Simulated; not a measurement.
# Au₂S: crystal structure

Au₂S in the cubic space group Fm3̄m, with a = 6.217 Å. The picture shows the structure after relaxing cell and atoms with PBE.

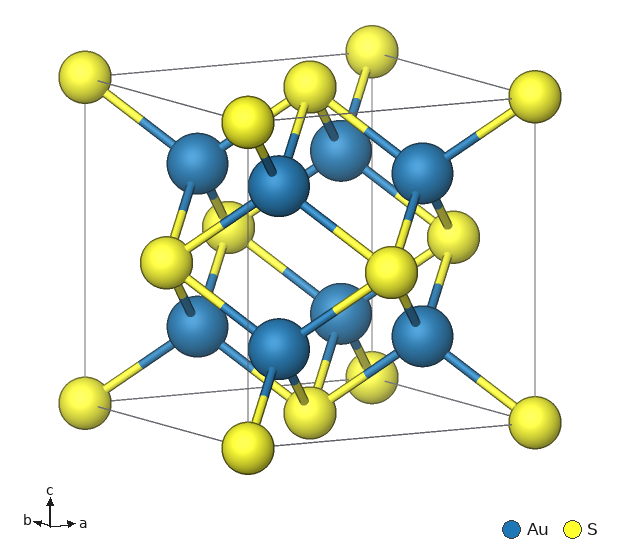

The frame is the conventional cell.

Each Au has four S neighbours, 2.69 Å away, at the corners of a regular tetrahedron. The AuS₄ tetrahedra share edges and corners with one another. Each S is bound to eight Au. The bonds link all atoms into one three-dimensional net.

The conventional cell holds 4 formula units in 240.3 Å³, which makes a density of 11.78 g/cm³. The structure was constructed for the calculation and doesn't come from an experiment.

The run (cell relaxation, PBE, Au2S, 3 atoms, k-mesh 12×12×12, cutoff 420 eV) took 4.8 s on 4 threads of Arm Neoverse V1, shared host.
